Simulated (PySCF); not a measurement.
**Run report: SiH$_{4}$, frequency calculation**

The run: frequency calculation of SiH$_{4}$. Method and program: RKS PBE0-D4/def2-TZVP, density fitting (PySCF 2.14.0).

The geometry comes from this level: PBE0-D4/def2-TZVP.

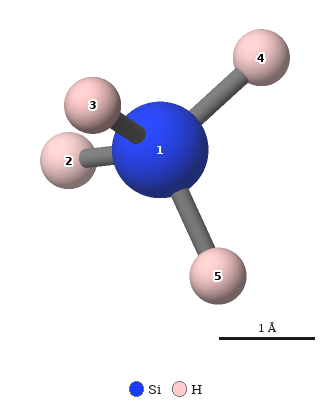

The structure as given in the input (ball-and-stick view, seen at a tilt; atoms are numbered from 1 in the order of the input). Bond lengths as drawn: H–Si 1.48 Å.

**The input**
```python
import json, numpy as np
from pyscf import gto, scf, dft, mp, cc
EV, BOHR = 27.211386245988, 0.529177210903
mol = gto.M(atom="""
Si 1.590576 -0.059424 0.993125
H 0.289591 0.435011 1.510159
H 2.627393 0.081790 2.046608
H 1.983967 0.734782 -0.198054
H 1.461531 -1.489205 0.614273
""", basis="def2-tzvp", charge=0, spin=0, max_memory=8670, verbose=0)
def mean_field(mol, dm=None):
    mf = dft.RKS(mol, xc="pbe0").density_fit()
    mf.conv_tol = 1e-9; mf.grids.level = 4
    mf.kernel(dm0=dm)
    if not mf.converged: mf = mf.newton().run(mf.mo_coeff, mf.mo_occ)
    assert mf.converged
    return mf
def d4(mol):
    from pyscf.dispersion.dftd4 import DFTD4Dispersion
    real = gto.M(atom=[(mol.atom_pure_symbol(i), mol.atom_coord(i)) for i in range(5)], unit='B', charge=mol.charge, spin=None, basis='def2-svp', verbose=0)
    r = DFTD4Dispersion(real, xc="pbe0", atm=True).get_dispersion(grad=True); return r["energy"], r["gradient"]
def energy_and_gradient(mol, dm=None):
    mf = mean_field(mol, dm); e, g = d4(mol)
    return mf, (mf.e_tot + e) * EV, (mf.nuc_grad_method().kernel()[:5] + g) * EV / BOHR
out = {}
from pyscf.hessian import thermo
mf = mean_field(mol); n = mol.natm; h = mf.Hessian().kernel(); x0 = mol.atom_coords()
for i in range(n):
    for a in range(3):
        g = []
        for s in (1, -1):
            x = x0.copy(); x[i, a] += s * 0.005; g.append(d4(mol.set_geom_(x, unit='B', inplace=False))[1])
        h[i, :, a, :] += (g[0] - g[1]) / 0.01
for i in range(n): h[i, i] -= h[i].sum(0)  # translational sum rule: the analytic Hessian lacks the grid's response
w = thermo.harmonic_analysis(mol, h, imaginary_freq=False)['freq_wavenumber']; r = w[w > 0] * 1.239842e-4; T = [298.15, 498.15, 698.15, 898.15]
print("Vibrations: " + " ".join(f"{a:.2f}" for a in w) + f" cm⁻¹, zero-point energy {r.sum() / 2:.6f} eV")
A = [r.sum() / 2 + 8.617333e-5 * t * np.log(1 - np.exp(-r / 8.617333e-5 / t)).sum() for t in T]
out.update(energy=(mf.e_tot + d4(mol)[0]) * EV, converged=True, hessian=(h.transpose(0, 2, 1, 3).reshape(3 * n, -1) * EV / BOHR**2).round(5).tolist(), temperatures=T, free_energy=A)
out['s2'] = mf.spin_square()[0]; out['nelec'] = mol.nelec
print(f"Total energy {out['energy']:.6f} eV, <S^2> {out['s2']:.4f}")
json.dump(out, open("out.json", "w"), default=float)
```

Command:
```bash
OMP_NUM_THREADS=4 python run.py
```

**The program's output**
```
Vibrations: 906.37 906.49 906.51 968.22 968.25 2233.98 2243.38 2243.81 2243.94 cm⁻¹, zero-point energy 0.844392 eV
Total energy -7939.121161 eV, <S^2> 0.0000
```

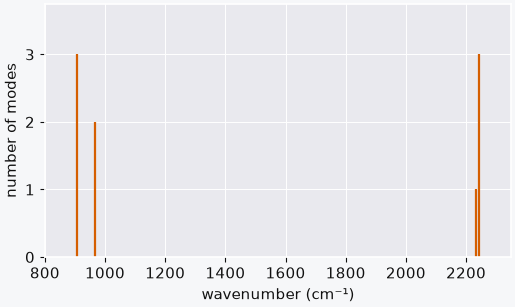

Harmonic vibrational wavenumbers from the force constants; neighbouring modes closer than 6 cm⁻¹ are counted in one stick. 9 modes from 906 to 2244 cm⁻¹, none imaginary.

**Summary**

- outcome: converged
- total energy: −7939.1212 eV
- hardware: 4 threads of Arm Neoverse V1, 23 GiB of memory available, shared host
- wall time: 13 s (CPU time 42 s)
- peak memory: 0.84 GiB
